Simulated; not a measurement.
**Run report: SiH2SOF2, geometry relaxation**

The run: geometry relaxation of SiH2SOF2. Method and program: RKS PBE0-D4/def2-TZVP.

Figures and captions count atoms from 1; the log counts them from 0 in places.

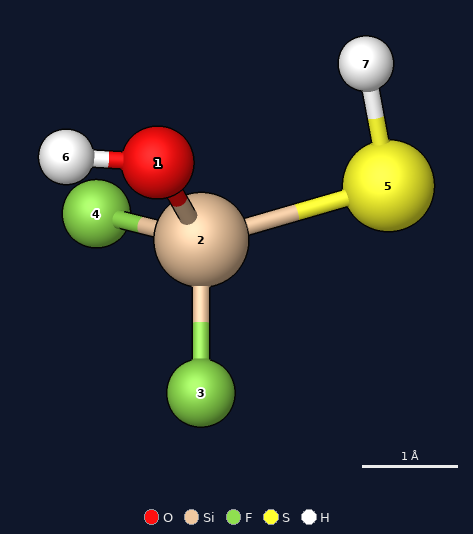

The structure as given in the input (ball-and-stick view, seen at a tilt; atoms are numbered from 1 in the order of the input). Bond lengths as drawn: F–Si 1.62 to 1.63 Å, H–O 0.97 Å, H–S 1.36 Å, O–Si 1.65 Å and S–Si 2.12 Å.

### Input
```yaml
crystal:
  periodic: [false, false, false]
  atoms:
    - { symbol: O, position_ang: [-1.124496, 0.365321, 0.676062] }
    - { symbol: Si, position_ang: [0.223643, -0.389201, 0.091081] }
    - { symbol: F, position_ang: [1.004068, -1.250693, 1.223837] }
    - { symbol: F, position_ang: [-0.241251, -1.487677, -1.0165] }
    - { symbol: S, position_ang: [1.573687, 1.06435, -0.646021] }
    - { symbol: H, position_ang: [-1.919067, -0.194647, 0.742248] }
    - { symbol: H, position_ang: [0.544616, 1.824548, -1.116305] }
basis:
  gaussian: { orbitals: def2-TZVP }
hamiltonian:
  xc: pbe0
  dispersion: d4
output:
  forces: true
relax:
  f_tol: 0.003
  max_steps: 120
```

Machine: 1 thread of Intel Xeon @ 2.50GHz (Skylake/Cascade Lake), 192 GiB of memory available, shared host.

Command:
```bash
dft run input.yaml --threads 1 --pin off --max-ram 2560MiB --backend cpu --events-out ev --progress --plain --runs-dir out
```

### What the program printed
```
The last accepted step is kept in [file] (removed where the run ends without a failure and the disk answers)
Engine: dft, x86_64-unknown-linux-gnu
Functional definition: PBE0
  parameter a = 0.25
  parameter kappa = 0.804
  parameter beta = 0.06672455060314922
  exchange = (1 - a)*pbe_x(kappa = kappa, mu = beta*pi^2/3) + a*exact_x
  correlation = pbe_c(beta = beta)
1090 factors; their error is unknown
mean field evaluation 1: about -26215.9321 eV, gradient 6.4e1 eV
mean field evaluation 2: about -26207.9331 eV, gradient 9.6e1 eV
mean field evaluation 4: about -26221.9101 eV, gradient 3.3e0 eV
mean field evaluation 8: about -26221.9284 eV, gradient 3.7e-2 eV
mean field evaluation 16: about -26222.0107 eV, gradient 1.8e-5 eV
mean field -26222.01065108 eV, -963.6411175101 hartree, gradient 1.8e-5 eV, S^2 0.000000; 0 other end points of the search recorded, 0 dependent functions left out
the calculation of the forces begins
reference -26222.01067501 eV, -963.6411183894 hartree; 29, 29 occupied and 150, 150 virtual orbitals, 1090 factors
relax step   1: F+E_penalty+E_count = -26222.15378385 eV  Δ(F+E_penalty+E_count) = +0.000e0 eV  max|allowed force component| = 1.038e0 eV/Å  Δτ_max = 0.0000 Å  (26 SCF iters, accepted)
these checks for a lower state are left out or cut short: starts, cluster_reference, orbital_swaps, neighbouring_geometries, increment
1090 factors; their error is unknown
mean field -26222.08016684 eV, -963.6436721670 hartree, gradient 9.3e-6 eV, S^2 0.000000; 0 other end points of the search recorded, 0 dependent functions left out
the calculation of the forces begins
reference -26222.08019070 eV, -963.6436730438 hartree; 29, 29 occupied and 150, 150 virtual orbitals, 1090 factors
relax step   2: F+E_penalty+E_count = -26222.22400209 eV  Δ(F+E_penalty+E_count) = -7.022e-2 eV  max|allowed force component| = 7.094e-1 eV/Å  Δτ_max = 0.0325 Å  (32 SCF iters, accepted)
these checks for a lower state are left out or cut short: starts, cluster_reference, orbital_swaps, neighbouring_geometries, increment
1090 factors; their error is unknown
mean field -26222.10813154 eV, -963.6446998509 hartree, gradient 9.2e-6 eV, S^2 0.000000; 0 other end points of the search recorded, 0 dependent functions left out
the calculation of the forces begins
reference -26222.10815539 eV, -963.6447007272 hartree; 29, 29 occupied and 150, 150 virtual orbitals, 1090 factors
relax step   3: F+E_penalty+E_count = -26222.25239699 eV  Δ(F+E_penalty+E_count) = -2.839e-2 eV  max|allowed force component| = 1.060e-1 eV/Å  Δτ_max = 0.0369 Å  (31 SCF iters, accepted)
these checks for a lower state are left out or cut short: starts, cluster_reference, orbital_swaps, neighbouring_geometries, increment
1090 factors; their error is unknown
mean field evaluation 32: about -26222.0193 eV, gradient 1.4e0 eV
mean field -26222.10931076 eV, -963.6447431863 hartree, gradient 8.9e-6 eV, S^2 0.000000; 0 other end points of the search recorded, 0 dependent functions left out
the calculation of the forces begins
reference -26222.10933464 eV, -963.6447440639 hartree; 29, 29 occupied and 150, 150 virtual orbitals, 1090 factors
relax step   4: F+E_penalty+E_count = -26222.25367616 eV  Δ(F+E_penalty+E_count) = -1.279e-3 eV  max|allowed force component| = 8.598e-2 eV/Å  Δτ_max = 0.0435 Å  (31 SCF iters, accepted)
these checks for a lower state are left out or cut short: starts, cluster_reference, orbital_swaps, neighbouring_geometries, increment
1090 factors; their error is unknown
mean field -26222.11114099 eV, -963.6448104461 hartree, gradient 9.6e-6 eV, S^2 0.000000; 0 other end points of the search recorded, 0 dependent functions left out
the calculation of the forces begins
reference -26222.11116488 eV, -963.6448113240 hartree; 29, 29 occupied and 150, 150 virtual orbitals, 1090 factors
relax step   5: F+E_penalty+E_count = -26222.25551926 eV  Δ(F+E_penalty+E_count) = -1.843e-3 eV  max|allowed force component| = 1.025e-1 eV/Å  Δτ_max = 0.0574 Å  (30 SCF iters, accepted)
these checks for a lower state are left out or cut short: starts, cluster_reference, orbital_swaps, neighbouring_geometries, increment
1090 factors; their error is unknown
mean field -26222.11124595 eV, -963.6448143033 hartree, gradient 9.5e-6 eV, S^2 0.000000; 0 other end points of the search recorded, 0 dependent functions left out
the calculation of the forces begins
reference -26222.11126974 eV, -963.6448151777 hartree; 29, 29 occupied and 150, 150 virtual orbitals, 1090 factors
relax step   6: F+E_penalty+E_count = -26222.25552620 eV  Δ(F+E_penalty+E_count) = -6.945e-6 eV  max|allowed force component| = 1.037e-1 eV/Å  Δτ_max = 0.0573 Å  (30 SCF iters, accepted)
these checks for a lower state are left out or cut short: starts, cluster_reference, orbital_swaps, neighbouring_geometries, increment
1090 factors; their error is unknown
mean field -26222.11257987 eV, -963.6448633238 hartree, gradient 8.7e-6 eV, S^2 0.000000; 0 other end points of the search recorded, 0 dependent functions left out
the calculation of the forces begins
reference -26222.11260371 eV, -963.6448642002 hartree; 29, 29 occupied and 150, 150 virtual orbitals, 1090 factors
relax step   7: F+E_penalty+E_count = -26222.25689503 eV  Δ(F+E_penalty+E_count) = -1.369e-3 eV  max|allowed force component| = 1.400e-2 eV/Å  Δτ_max = 0.0241 Å  (31 SCF iters, accepted)
these checks for a lower state are left out or cut short: starts, cluster_reference, orbital_swaps, neighbouring_geometries, increment
1090 factors; their error is unknown
mean field evaluation 64: about -26222.1126 eV, gradient 2.6e-3 eV
mean field -26222.11262311 eV, -963.6448649129 hartree, gradient 8.6e-6 eV, S^2 0.000000; 0 other end points of the search recorded, 0 dependent functions left out
the calculation of the forces begins
reference -26222.11264696 eV, -963.6448657896 hartree; 29, 29 occupied and 150, 150 virtual orbitals, 1090 factors
relax step   8: F+E_penalty+E_count = -26222.25692807 eV  Δ(F+E_penalty+E_count) = -3.304e-5 eV  max|allowed force component| = 6.718e-3 eV/Å  Δτ_max = 0.0049 Å  (33 SCF iters, accepted)
these checks for a lower state are left out or cut short: starts, cluster_reference, orbital_swaps, neighbouring_geometries, increment
1090 factors; their error is unknown
mean field -26222.11263240 eV, -963.6448652544 hartree, gradient 2.2e-5 eV, S^2 0.000000; 0 other end points of the search recorded, 0 dependent functions left out
the calculation of the forces begins
reference -26222.11265626 eV, -963.6448661312 hartree; 29, 29 occupied and 150, 150 virtual orbitals, 1090 factors
relax step   9: F+E_penalty+E_count = -26222.25693246 eV  Δ(F+E_penalty+E_count) = -4.391e-6 eV  max|allowed force component| = 2.271e-3 eV/Å  Δτ_max = 0.0016 Å  (22 SCF iters, accepted)
```

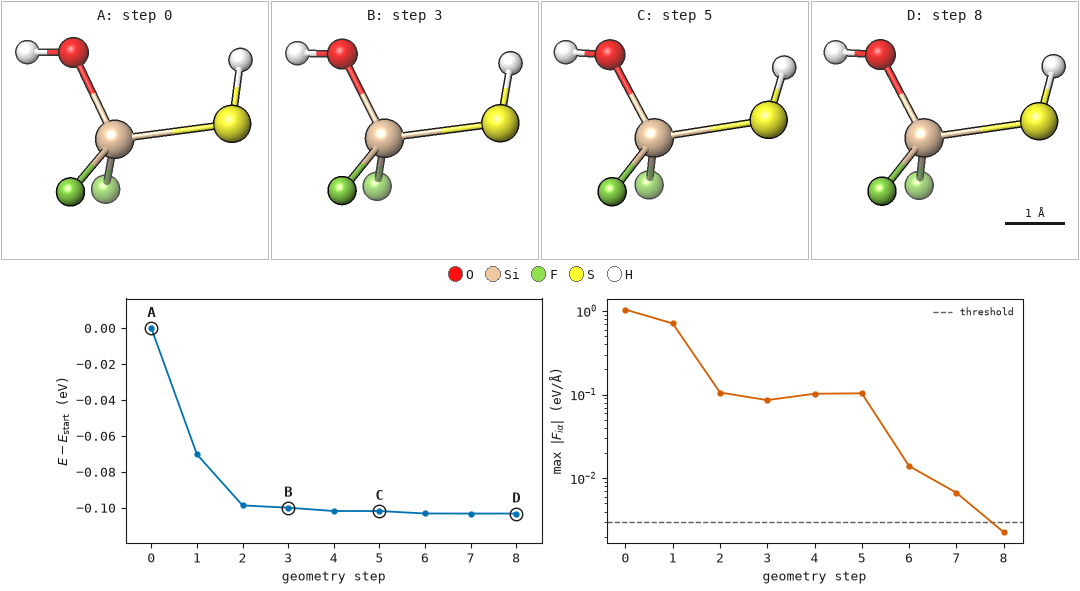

Frames of the relaxation (ball-and-stick view, seen at a tilt) above the curves, on which the letters mark them (the first geometry is step 0 here and step 1 in the log).

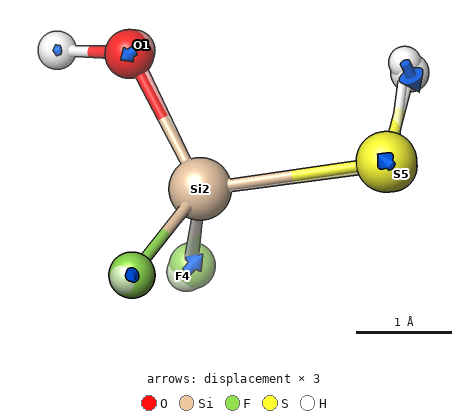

Start (faint) and end (solid) with the displacements as blue arrows, magnified 3 times (ball-and-stick view, seen at a tilt). The two geometries are laid on each other by the best rigid fit. The largest move after the best rigid fit is that of H7, 0.14 Å. By element the largest moves are H 0.14 Å, F 0.09 Å, S 0.08 Å, O 0.07 Å, Si 0.03 Å. Distances before and after: Si2–F3 1.623 → 1.580 Å, Si2–F4 1.628 → 1.585 Å, O1–Si2 1.652 → 1.617 Å, Si2–S5 2.116 → 2.094 Å. Among the angles that change: Si2–O1–H6 115.3° → 118.5°. Over 8 geometry steps the energy falls by 0.103 eV. The largest force component goes from 1 to 0.0023 eV/Å. (Atoms are counted from 1 in the order of the input.)

```
1090 factors; their error is unknown
mean field -26222.11263240 eV, -963.6448652544 hartree, gradient 2.2e-5 eV, S^2 0.000000; 1 other end points of the search recorded, 0 dependent functions left out
the calculation of the forces begins
reference -26222.11265626 eV, -963.6448661312 hartree; 29, 29 occupied and 150, 150 virtual orbitals, 1090 factors
Total energy: -26222.25695632 eV, -963.6501690607 hartree
Atom 0 at    -1.120760     0.313882     0.716284 Å, force    -0.001455    -0.000855     0.000316 eV/Å
Atom 1 at     0.208977    -0.374132     0.106734 Å, force     0.000006    -0.001919     0.001972 eV/Å
Atom 2 at     0.985945    -1.236668     1.178698 Å, force     0.000046     0.000088    -0.000503 eV/Å
Atom 3 at    -0.229508    -1.395742    -1.023402 Å, force    -0.000667    -0.000773    -0.000277 eV/Å
Atom 4 at     1.552390     1.084544    -0.566306 Å, force     0.002271     0.001515    -0.000416 eV/Å
Atom 5 at    -1.923698    -0.208613     0.769062 Å, force     0.000625     0.001200    -0.000624 eV/Å
Atom 6 at     0.587854     1.748730    -1.226669 Å, force    -0.000826     0.000746    -0.000469 eV/Å
Dipole moment:    -0.394004     0.136226    -0.082210 e Å
```

### Trajectory as extended XYZ (Å, eV, eV/Å), 9 frames, from step=1 to step=9
```
7
Properties=species:S:1:pos:R:3:forces:R:3 step=1 energy=-26222.15378
O    -1.1245    0.3653    0.6761    0.3700  -0.9802  -0.3517
Si    0.2236   -0.3892    0.0911   -0.3077  -0.7943   0.2895
F     1.0041   -1.2507    1.2238   -0.7146   0.7673  -1.0381
F    -0.2413   -1.4877   -1.0165    0.4045   0.9596   0.9848
S     1.5737    1.0643   -0.6460   -0.6250  -0.0877   0.0037
H    -1.9191   -0.1946    0.7422    0.5232   0.3984  -0.0370
H     0.5446    1.8245   -1.1163    0.3495  -0.2632   0.1487
7
Properties=species:S:1:pos:R:3:forces:R:3 step=2 energy=-26222.22400
O    -1.1231    0.3538    0.6824    0.3888  -0.4760  -0.2315
Si    0.2189   -0.3763    0.0946   -0.2566  -0.7094   0.2264
F     0.9937   -1.2364    1.2062   -0.4275   0.4732  -0.5976
F    -0.2364   -1.4565   -1.0090    0.2156   0.5678   0.5827
S     1.5641    1.0516   -0.6348   -0.1825   0.0822  -0.0321
H    -1.9073   -0.2044    0.7405    0.1119   0.1520   0.0078
H     0.5512    1.8002   -1.1255    0.1503  -0.0899   0.0443
7
Properties=species:S:1:pos:R:3:forces:R:3 step=3 energy=-26222.25240
O    -1.1130    0.3339    0.6852   -0.0065  -0.0578   0.0003
Si    0.2129   -0.3832    0.0980   -0.0794   0.0375  -0.0025
F     0.9775   -1.2294    1.1891    0.0730  -0.0031   0.0437
F    -0.2405   -1.4432   -0.9884    0.0018  -0.0200  -0.0703
S     1.5499    1.0558   -0.6199    0.1060   0.0483  -0.0181
H    -1.8994   -0.2136    0.7427   -0.0705   0.0515   0.0302
H     0.5736    1.8118   -1.1523   -0.0244  -0.0564   0.0167
7
Properties=species:S:1:pos:R:3:forces:R:3 step=4 energy=-26222.25368
O    -1.1146    0.3357    0.6906    0.0112  -0.0634  -0.0176
Si    0.2130   -0.3754    0.0985    0.0582   0.0111   0.0121
F     0.9823   -1.2263    1.1828    0.0332  -0.0305   0.0720
F    -0.2350   -1.4264   -0.9990   -0.0229  -0.0118  -0.0593
S     1.5628    1.0606   -0.6102   -0.0860   0.0019   0.0021
H    -1.9048   -0.2075    0.7430   -0.0348   0.0560   0.0203
H     0.5574    1.7714   -1.1512    0.0411   0.0367  -0.0297
7
Properties=species:S:1:pos:R:3:forces:R:3 step=5 energy=-26222.25552
O    -1.1208    0.3187    0.6961   -0.0425  -0.0005   0.0601
Si    0.2070   -0.3824    0.1027    0.1025   0.0883  -0.0807
F     0.9934   -1.2259    1.1824   -0.0510  -0.0605  -0.0026
F    -0.2326   -1.4083   -1.0235    0.0239  -0.0253   0.0470
S     1.5534    1.0736   -0.5746   -0.0173  -0.0014  -0.0112
H    -1.9215   -0.2037    0.7730   -0.0191  -0.0023  -0.0038
H     0.5823    1.7599   -1.2017    0.0035   0.0017  -0.0088
7
Properties=species:S:1:pos:R:3:forces:R:3 step=6 energy=-26222.25553
O    -1.1186    0.3095    0.7252    0.0490   0.0280  -0.0093
Si    0.2116   -0.3718    0.1068   -0.1037  -0.0693   0.0772
F     0.9889   -1.2445    1.1718    0.0043   0.0423  -0.0239
F    -0.2365   -1.3910   -1.0232    0.0440   0.0504  -0.0141
S     1.5456    1.1032   -0.5438    0.0945  -0.0608   0.0076
H    -1.9253   -0.2064    0.7680   -0.0222  -0.0342  -0.0011
H     0.5954    1.7330   -1.2505   -0.0659   0.0437  -0.0365
7
Properties=species:S:1:pos:R:3:forces:R:3 step=7 energy=-26222.25689
O    -1.1206    0.3139    0.7167   -0.0085  -0.0074  -0.0005
Si    0.2088   -0.3740    0.1064   -0.0032  -0.0021   0.0128
F     0.9857   -1.2379    1.1773   -0.0008  -0.0003   0.0016
F    -0.2287   -1.3943   -1.0251   -0.0016   0.0023  -0.0032
S     1.5513    1.0874   -0.5611    0.0020   0.0072  -0.0140
H    -1.9239   -0.2080    0.7717    0.0055   0.0017  -0.0014
H     0.5886    1.7447   -1.2316    0.0066  -0.0014   0.0047
7
Properties=species:S:1:pos:R:3:forces:R:3 step=8 energy=-26222.25693
O    -1.1210    0.3139    0.7160   -0.0003   0.0007   0.0021
Si    0.2091   -0.3739    0.1068   -0.0061  -0.0067   0.0005
F     0.9856   -1.2370    1.1785    0.0004   0.0005   0.0006
F    -0.2292   -1.3950   -1.0240    0.0004  -0.0001   0.0005
S     1.5522    1.0851   -0.5653    0.0055   0.0047  -0.0022
H    -1.9237   -0.2088    0.7702    0.0006  -0.0001  -0.0012
H     0.5881    1.7477   -1.2279   -0.0005   0.0010  -0.0002
7
Properties=species:S:1:pos:R:3:forces:R:3 step=9 energy=-26222.25693
O    -1.1208    0.3139    0.7163   -0.0015  -0.0009   0.0003
Si    0.2090   -0.3741    0.1067    0.0000  -0.0019   0.0020
F     0.9859   -1.2367    1.1787    0.0000   0.0001  -0.0005
F    -0.2295   -1.3957   -1.0234   -0.0007  -0.0008  -0.0003
S     1.5524    1.0845   -0.5663    0.0023   0.0015  -0.0004
H    -1.9237   -0.2086    0.7691    0.0006   0.0012  -0.0006
H     0.5879    1.7487   -1.2267   -0.0008   0.0007  -0.0005
```

### Key numbers

| quantity | value |
| --- | --- |
| outcome | converged |
| total energy | −26222.2570 eV |
| mean-field energy | −26222.1127 eV |
| largest force (length of the vector) at the end | 0.003 eV/Å |
| wall time | 86 s |
| peak memory | 0.41 GiB |
